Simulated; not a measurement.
# (GaN)1(ZnO)3 [0001] superlattice, started as wurtzite: from the cell to its phonons

Aim: the vibrations of (GaN)1(ZnO)3 [0001] superlattice, started as wurtzite, their spectra, and whether the structure is stable.

Main program and level: unnamed code; DFT PBEsol, scalar-relativistic, plane waves, PAW.

The structure was built from a prototype and need not be the compound's stable phase.

### 1. Starting point

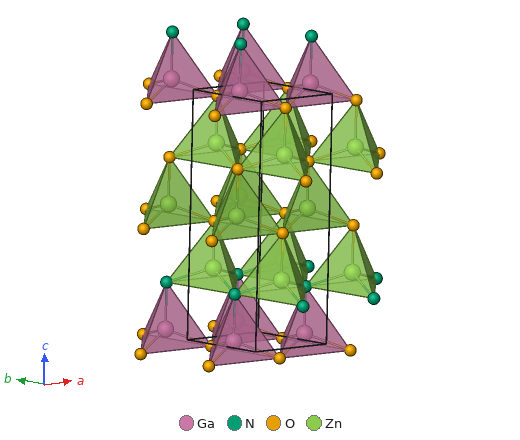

Start, viewed from a free direction; gallium pink, nitrogen teal, oxygen orange, zinc green. 2×2×1 cells are drawn. Some periodic images of atoms are drawn too.

Structure file:

```
Ga N O Zn
1.0
     3.23500    0.00000    0.00000
    -1.61750    2.80159    0.00000
     0.00000    0.00000   10.41000
Ga N O Zn
1 1 3 3
Direct
  0.33333 0.66667 0.00000
  0.33333 0.66667 0.18750
  0.66667 0.33333 0.43750
  0.33333 0.66667 0.68750
  0.66667 0.33333 0.93750
  0.66667 0.33333 0.25000
  0.33333 0.66667 0.50000
  0.66667 0.33333 0.75000
```

### 2. Rough relaxation

The start is far from rest, so a relaxation with loose tolerances brings it close first.

File input.yaml:

```yaml
crystal:
  lattice:
    - [3.235, 0.0, 0.0]
    - [-1.6175, 2.80159, 0.0]
    - [0.0, 0.0, 10.41]
  atoms:
    - { symbol: Ga, position: [0.333333, 0.666667, 0.0] }
    - { symbol: "N", position: [0.333333, 0.666667, 0.1875] }
    - { symbol: O, position: [0.666667, 0.333333, 0.4375] }
    - { symbol: O, position: [0.333333, 0.666667, 0.6875] }
    - { symbol: O, position: [0.666667, 0.333333, 0.9375] }
    - { symbol: Zn, position: [0.666667, 0.333333, 0.25] }
    - { symbol: Zn, position: [0.333333, 0.666667, 0.5] }
    - { symbol: Zn, position: [0.666667, 0.333333, 0.75] }
kpoints:
  mp_grid: { grid: [9, 9, 2] }
hamiltonian:
  xc: pbesol
scf:
  occupations: { method: gaussian, width: 0.1 }
output:
  forces: true
  stress: true
  eigenvalues: true
relax:
  adjacent_minimum: "off"
  f_tol: 0.05
  max_steps: 80
  cell: { stress_tol: 0.5 }
```

Started as:

```bash
> dft run input.yaml --threads 4 --pin off --max-ram 14336MiB --backend cpu --events-out ev --progress --plain --runs-dir out
```

Numbers of over 12 decimals in the logs are rounded to 6 here.

The log of the run:

```text
[...]
atoms:
    - { symbol: Ga, position: [0.333333, 0.666667, 0.012635] }
    - { symbol: N, position: [0.333333, 0.666667, 0.188682] }
    - { symbol: O, position: [0.666667, 0.333333, 0.444472] }
    - { symbol: O, position: [0.333333, 0.666667, 0.691099] }
    - { symbol: O, position: [0.666667, 0.333333, 0.938394] }
    - { symbol: Zn, position: [0.666667, 0.333333, 0.246073] }
    - { symbol: Zn, position: [0.333333, 0.666667, 0.491963] }
    - { symbol: Zn, position: [0.666667, 0.333333, 0.736682] }
[key lines of the parts left out:]
SCF converged after 6 iterations
Free energy (F): -15648.088914 eV
Fermi energy:    9.191718 eV
P = ⅓ Tr σ = 0.0202 GPa (0.202 kbar)
```

Elapsed: 25 s, on 4 threads of Arm Neoverse V1, shared host; peak memory 0.48 GiB.

The steps of the relaxation:

```csv
step,energy less that of the first step (eV),largest force component (eV/Å),pressure (GPa),volume (Å³)
1,0.0000,3.0629,0.64,94.35
2,-0.2581,1.5377,0.23,94.56
3,-0.3589,0.7439,0.94,94.56
4,-0.3844,0.1591,0.43,94.73
5,-0.3846,0.0601,-0.05,95.01
6,-0.3851,0.0099,-0.02,94.99
7*,-0.3876,0.0099,0.02,94.99
```

Relaxation steps marked * repeat the geometry before them on a plane-wave basis chosen anew for their cell, so energy and pressure can jump there.

Forces are held to the 6 operations that the run works with; a distortion that breaks them can't arise in this run.

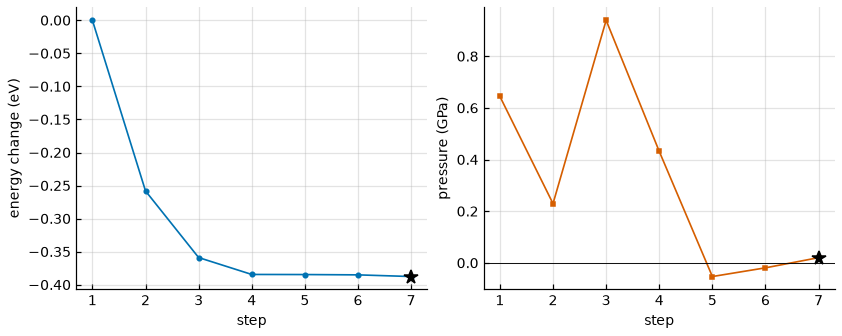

Energy and pressure along the relaxation. Stars mark steps on a basis chosen anew.

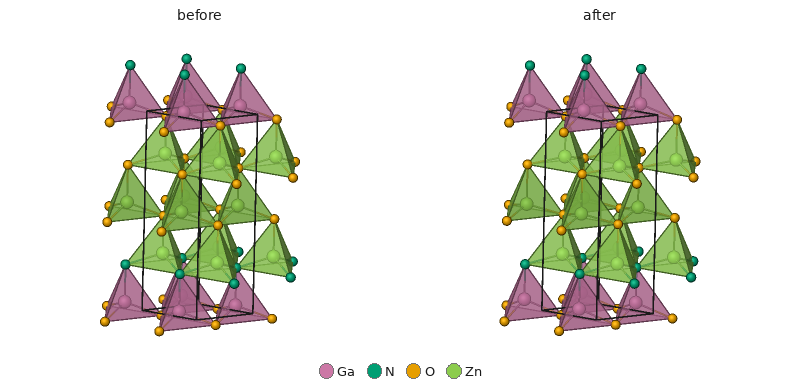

Before and after, at one scale.

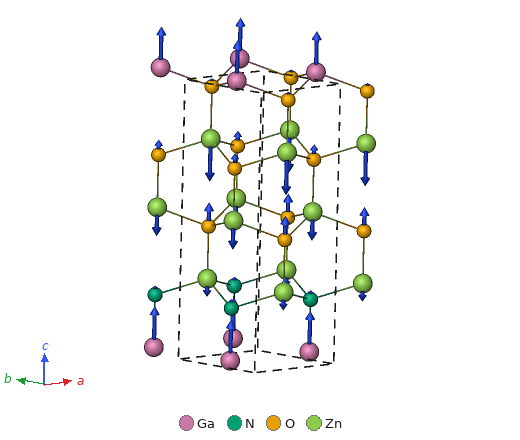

Displacements in the relaxation, exaggerated, measured against the changing cell; the longest in the cell stands for 0.14 Å. 2×2×1 cells are drawn. Some periodic images of atoms are drawn too.

```csv
"conventional cell, symmetrised",before,after,change
a (Å),3.235,3.251,+0.5 %
b (Å),3.235,3.251,+0.5 %
c (Å),10.410,10.376,-0.3 %
volume (Å³/atom),11.79,11.87,+0.7 %
```

The atoms that moved most (Å, as changes of fractional coordinates times the final cell):

```csv
atom,dx,dy,dz,length
Zn8,0.000,0.000,-0.138,0.138
Ga1,0.000,0.000,0.131,0.131
Zn7,0.000,0.000,-0.083,0.083
O3,0.000,0.000,0.072,0.072
Zn6,0.000,0.000,-0.041,0.041
O4,0.000,0.000,0.037,0.037
N2,0.000,0.000,0.012,0.012
O5,0.000,0.000,0.009,0.009
```

This step gave:

```yaml
pressure: 0.02024 GPa
volume_per_atom: 11.87 Å³
gap_on_the_k_mesh: 0 eV
```

In this step the volume went from 11.79 to 11.87 Å³/atom.

### 3. Bringing the structure to rest

The cell and atoms are relaxed, since residual forces and stress would shift the frequencies.

File input.yaml:

```yaml
crystal:
  lattice:
    - [3.2512813813, 0.0, 0.0]
    - [-1.6256406907, 2.8156922711, 0.0]
    - [0.0, 0.0, 10.3762245476]
  atoms:
    - { symbol: Ga, position: [0.3333333333, 0.6666666667, 0.0126346215] }
    - { symbol: "N", position: [0.3333333333, 0.6666666667, 0.188681689] }
    - { symbol: O, position: [0.6666666667, 0.3333333333, 0.444471939] }
    - { symbol: O, position: [0.3333333333, 0.6666666667, 0.6910985818] }
    - { symbol: O, position: [0.6666666667, 0.3333333333, 0.9383942927] }
    - { symbol: Zn, position: [0.6666666667, 0.3333333333, 0.2460734144] }
    - { symbol: Zn, position: [0.3333333333, 0.6666666667, 0.4919631357] }
    - { symbol: Zn, position: [0.6666666667, 0.3333333333, 0.736682326] }
kpoints:
  mp_grid: { grid: [12, 12, 4] }
hamiltonian:
  xc: pbesol
scf:
  occupations: { method: gaussian, width: 0.1 }
output:
  forces: true
  stress: true
  eigenvalues: true
  write_density: true
  write_potential: true
  elf: true
  volumetric_format: npy
relax:
  adjacent_minimum: "off"
  f_tol: 0.005
  max_steps: 80
  cell: { stress_tol: 0.05 }
```

The log of the run:

```text
[...]
Crystal: 8 atoms, lattice volume = 94.990 Å³
Basis set: ecut = 420 eV, 1895 PW (Γ), exchange–correlation on 48×48×144 points (8 copies of the dense FFT grid, shifted against one another)
Bands: 44, of which v1, the nominal top of the filled ones, is band 36 counted from 1 (35 counted from 0)
Symmetry: 6 space group operations
[...]
k-points: 69 of 576 (time reversal used)
[...]
SCF iter   1: F=—  HF=-15648.151763 eV  |F-HF|=—  |Δ(HF+E_count)|=         —  Δρ=1.58e-2  dr2=2.81e-1  ethr=1.77e-3  ⟨swp⟩=6.2  Hψ=11609  notcnv=0  defer=9
[...]
SCF iter   9: F=-15648.087023 eV  HF=-15648.087023 eV  |F-HF|=1.43e-8  |Δ(HF+E_count)|=   2.98e-8  Δρ=6.31e-6  dr2=2.19e-8  ethr=1.39e-10  ⟨swp⟩=13.7  Hψ=22845  notcnv=0
SCF 1 converged in 9 iterations: F = -15648.087023 eV  dr2 = 2.19e-8
[...]
relax step   1: F+E_penalty+E_count = -15648.08702330 eV  Δ(F+E_penalty+E_count) = +0.000e0 eV  max|allowed force component| = 3.934e-2 eV/Å  Δτ_max = 0.0000 Å  P = +0.012 GPa  Ω = 94.990 Å³  (9 SCF iters, dr2 threshold 1.00e-7 eV, accepted)
Crystal: 8 atoms, lattice volume = 94.994 Å³
[...]
SCF iter   4: F=-15648.087066 eV  HF=-15648.087066 eV  |F-HF|=7.53e-8  |Δ(HF+E_count)|=   1.83e-7  Δρ=9.50e-6  dr2=6.74e-8  ethr=1.34e-10  ⟨swp⟩=6.6  Hψ=20834  notcnv=0
SCF 2 converged in 4 iterations: F = -15648.087066 eV  dr2 = 6.74e-8
relax step   2: F+E_penalty+E_count = -15648.08706552 eV  Δ(F+E_penalty+E_count) = -4.222e-5 eV  max|allowed force component| = 1.744e-2 eV/Å  Δτ_max = 0.0009 Å  P = +0.008 GPa  Ω = 94.994 Å³  energy of the carried Pulay correction = -1.755e-5 eV  (4 SCF iters, dr2 threshold 9.67e-8 eV, accepted)
Crystal: 8 atoms, lattice volume = 95.000 Å³
[...]
SCF iter   5: F=-15648.087070 eV  HF=-15648.087070 eV  |F-HF|=8.87e-9  |Δ(HF+E_count)|=   1.72e-8  Δρ=3.31e-6  dr2=8.42e-9  ethr=2.64e-11  ⟨swp⟩=8.1  Hψ=18244  notcnv=0
SCF 3 converged in 5 iterations: F = -15648.087070 eV  dr2 = 8.42e-9
relax step   3: F+E_penalty+E_count = -15648.08706951 eV  Δ(F+E_penalty+E_count) = -3.995e-6 eV  max|allowed force component| = 3.669e-3 eV/Å  Δτ_max = 0.0010 Å  P = +0.000 GPa  Ω = 95.000 Å³  energy of the carried Pulay correction = -3.939e-5 eV  (5 SCF iters, dr2 threshold 1.90e-8 eV, accepted)
[...]
SCF iter   1: F=—  HF=-15648.087100 eV  |F-HF|=—  |Δ(HF+E_count)|=         —  Δρ=6.74e-6  dr2=1.44e-8  ethr=9.41e-8  ⟨swp⟩=3.0  Hψ=19370  notcnv=0
eigensolver tolerance schedule: the retry pair's looser diagonalisation over-reported the residual by 4694.01 of it (diagonalisation noise at 0.17 of the residual, at the tolerance the schedule requests for it); recorded, not acted on — ethr = c·dr2/N_el stays at c = 1.0e-1
SCF iter   2: F=—  HF=-15648.087081 eV  |F-HF|=—  |Δ(HF+E_count)|=   1.88e-5  Δρ=6.37e-6  dr2=2.94e-8  ethr=2.00e-11  ⟨swp⟩=2.9  Hψ=6262  notcnv=0
[...]
SCF iter   5: F=-15648.087081 eV  HF=-15648.087081 eV  |F-HF|=2.18e-11  |Δ(HF+E_count)|=  3.09e-11  Δρ=1.86e-7  dr2=2.28e-11  ethr=1.00e-12  ⟨swp⟩=6.7  Hψ=15457  notcnv=0
SCF 4 converged in 5 iterations: F = -15648.087081 eV  dr2 = 2.28e-11
relax step   4: F+E_penalty+E_count = -15648.08708102 eV  Δ(F+E_penalty+E_count) = -1.151e-5 eV  max|allowed force component| = 3.668e-3 eV/Å  Δτ_max = 0.0000 Å  P = +0.001 GPa  Ω = 95.000 Å³  stress off target by 2.10e-2 GPa  SCF on the basis re-selected at this cell (its energy is not comparable with the rows above)  (5 SCF iters)
[...]
SCF converged after 5 iterations
Free energy (F): -15648.087081 eV
[...]
Internal energy: -15648.082443 eV  (E = F + TS)
E sigma→0 (E₀):  -15648.084762 eV
Entropy (-TS):   -0.004638 eV (-0.580 meV/atom)
Fermi energy:    9.201576 eV
[...]
--- Forces (eV/Å), atoms counted from 1 ---
  atom   1  Ga     0.00000000    -0.00000000    -0.00366823
  atom   2  N      0.00000000    -0.00000000     0.00194400
  atom   3  O     -0.00000000    -0.00000000     0.00340180
  atom   4  O      0.00000000     0.00000000     0.00301161
  atom   5  O     -0.00000000     0.00000000     0.00242533
  atom   6  Zn    -0.00000000     0.00000000    -0.00186417
  atom   7  Zn     0.00000000    -0.00000000    -0.00327766
  atom   8  Zn    -0.00000000     0.00000000    -0.00197296
  max |Σ_I F_I| component: 2.73e-7 eV/Å
--- Stress (GPa, compression-positive) ---
       -0.009416      -0.000000      -0.000000
       -0.000000      -0.009416      -0.000000
       -0.000000      -0.000000       0.020973
  P = ⅓ Tr σ = 0.0007 GPa (0.007 kbar)
--- Band table (eV; the first three rows and the last of 69) ---
  k-point 0: bands = [... 32 lower, 7.5630, 7.5630, 7.8626, 9.3476, 9.3476, 10.3466, 11.4771, 13.0951, ... 4 higher]
  k-point 1: bands = [... 32 lower, 7.5641, 7.5641, 8.3586, 9.3475, 9.3475, 10.0520, 11.6275, 13.0937, ... 4 higher]
  k-point 2: bands = [... 32 lower, 7.5652, 7.5652, 8.7792, 9.3473, 9.3473, 9.6979, 11.7456, 13.0921, ... 4 higher]
  k-point 68: bands = [... 32 lower, 5.9779, 6.2005, 6.4609, 6.4757, 12.9924, 12.9933, 14.3644, 15.1419, ... 4 higher]
--- Relaxed structure (3 steps of the walk, 3 accepted, 1 SCFs on fresh bases) ---
[...]
cell:  # Å, volume = 94.9996 Å³
    - [3.252549, 2.8878786421120967e-11, 0]
    - [-1.626274, 2.816790, 0]
    - [-1.9385587126390302e-19, 1.1192273945707254e-19, 10.369156]
  atoms:
    - { symbol: Ga, position: [0.333333, 0.666667, 0.012753] }
    - { symbol: N, position: [0.333333, 0.666667, 0.188796] }
    - { symbol: O, position: [0.666667, 0.333333, 0.444582] }
    - { symbol: O, position: [0.333333, 0.666667, 0.691151] }
    - { symbol: O, position: [0.666667, 0.333333, 0.938388] }
    - { symbol: Zn, position: [0.666667, 0.333333, 0.245920] }
    - { symbol: Zn, position: [0.333333, 0.666667, 0.491801] }
    - { symbol: Zn, position: [0.666667, 0.333333, 0.736610] }
```

The job ended after 37 s (4 threads; peak memory 0.58 GiB).

Little changed from the start: no atom moved by 0.005 Å and no cell edge by 0.1 %.

Numbers from this step:

- pressure: 7.13e-4 GPa

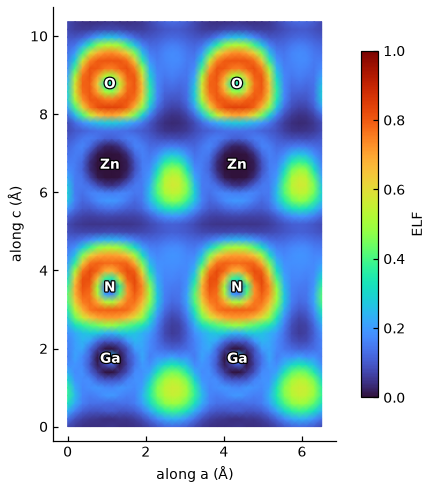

ELF in the ac plane at fractional y = 0.667, with atoms of Ga and N and O and Zn within 0.2 Å of it. It is the smooth field of the valence electrons, not physical close to the nuclei. The map starts off the cell's origin, so that atoms lie inside it.

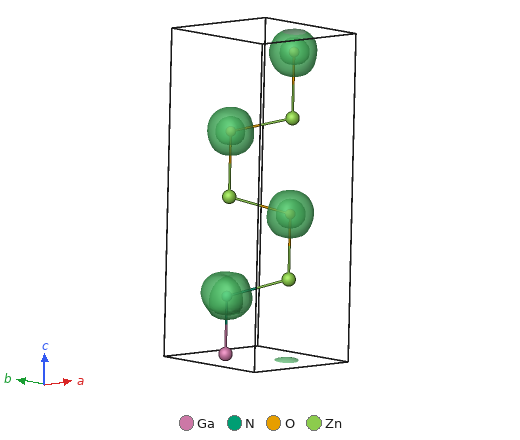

Surface of ELF = 0.77.

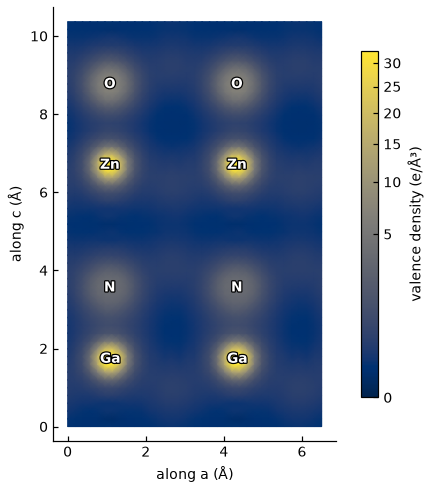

Valence density in the ac plane at fractional y = 0.667, with atoms of Ga and N and O and Zn within 0.2 Å of it. It is the smooth field of the valence electrons, not physical close to the nuclei. The map starts off the cell's origin, so that atoms lie inside it. The colour scale is stretched toward low values.

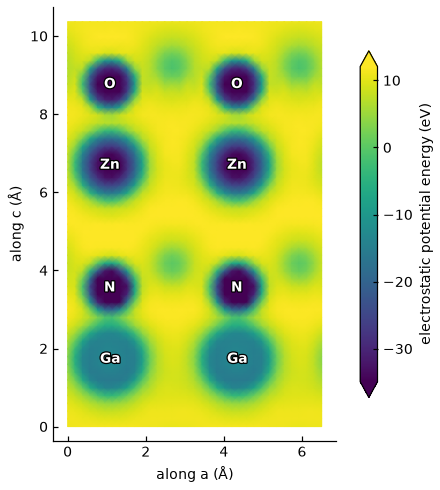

Electrostatic potential energy in the ac plane at fractional y = 0.667, with atoms of Ga and N and O and Zn within 0.2 Å of it. With pseudopotentials it is smooth inside the atoms' cores, unlike the true potential. The map starts off the cell's origin, so that atoms lie inside it.

In this step the volume went from 11.87 to 11.87 Å³/atom.

### 4. Tight relaxation

Phonons need a cell at rest on their own settings, so the relaxation is repeated with tight tolerances on forces and stress on the k mesh and occupations of the first response run.

File input.yaml:

```yaml
crystal:
  lattice:
    - [3.2525487255, 0.0, 0.0]
    - [-1.6262743628, 2.8167898234, 0.0]
    - [0.0, 0.0, 10.3691555808]
  atoms:
    - { symbol: Ga, position: [0.3333333333, 0.6666666667, 0.0127525742] }
    - { symbol: "N", position: [0.3333333333, 0.6666666667, 0.1887962302] }
    - { symbol: O, position: [0.6666666667, 0.3333333333, 0.4445820672] }
    - { symbol: O, position: [0.3333333333, 0.6666666667, 0.6911508927] }
    - { symbol: O, position: [0.6666666667, 0.3333333333, 0.9383876859] }
    - { symbol: Zn, position: [0.6666666667, 0.3333333333, 0.245919866] }
    - { symbol: Zn, position: [0.3333333333, 0.6666666667, 0.4918010505] }
    - { symbol: Zn, position: [0.6666666667, 0.3333333333, 0.7366096334] }
kpoints:
  mp_grid: { grid: [12, 12, 4] }
hamiltonian:
  xc: pbesol
scf:
  occupations: { method: methfessel_paxton, width: 0.2 }
output:
  forces: true
  stress: true
  eigenvalues: true
relax:
  adjacent_minimum: "off"
  f_tol: 0.001
  max_steps: 60
  cell: { stress_tol: 0.01 }
```

The log of the run:

```text
[...]
Crystal: 8 atoms, lattice volume = 95.000 Å³
Basis set: ecut = 420 eV, 1895 PW (Γ), exchange–correlation on 48×48×144 points (8 copies of the dense FFT grid, shifted against one another)
Bands: 44, of which v1, the nominal top of the filled ones, is band 36 counted from 1 (35 counted from 0)
Symmetry: 6 space group operations
[...]
k-points: 69 of 576 (time reversal used)
[...]
atoms:
    - { symbol: Ga, position: [0.333333, 0.666667, 0.012757] }
    - { symbol: N, position: [0.333333, 0.666667, 0.188812] }
    - { symbol: O, position: [0.666667, 0.333333, 0.444665] }
    - { symbol: O, position: [0.333333, 0.666667, 0.691212] }
    - { symbol: O, position: [0.666667, 0.333333, 0.938400] }
    - { symbol: Zn, position: [0.666667, 0.333333, 0.245876] }
    - { symbol: Zn, position: [0.333333, 0.666667, 0.491739] }
    - { symbol: Zn, position: [0.666667, 0.333333, 0.736539] }
[key lines of the parts left out:]
SCF converged after 7 iterations
Free energy (F): -15648.085106 eV
Fermi energy:    9.199614 eV
P = ⅓ Tr σ = -0.0005 GPa (-0.005 kbar)
```

Wall time 68 s (4 threads); peak memory 0.58 GiB; 4.4 min of CPU time.

Little changed from the start: no atom moved by 0.005 Å and no cell edge by 0.1 %.

Numbers from this step:

```
pressure : -4.60e-4 GPa
```

The largest force component left is 0.19 meV/Å and the pressure is 0.000 GPa, within the tolerances set. The cell now holds 11.87 Å³/atom.

(Part 1 of 2 ends here.)

[Logs are printed without paths, hosts, clocks, repeated set-up lines and the standing remarks that a program may print on its own settings, such as how far it seeks lower states.]

[Hosts, paths, dates, database ids (printed as entryN), source tags and the programs' standing remarks are cut or masked in the printed files.]
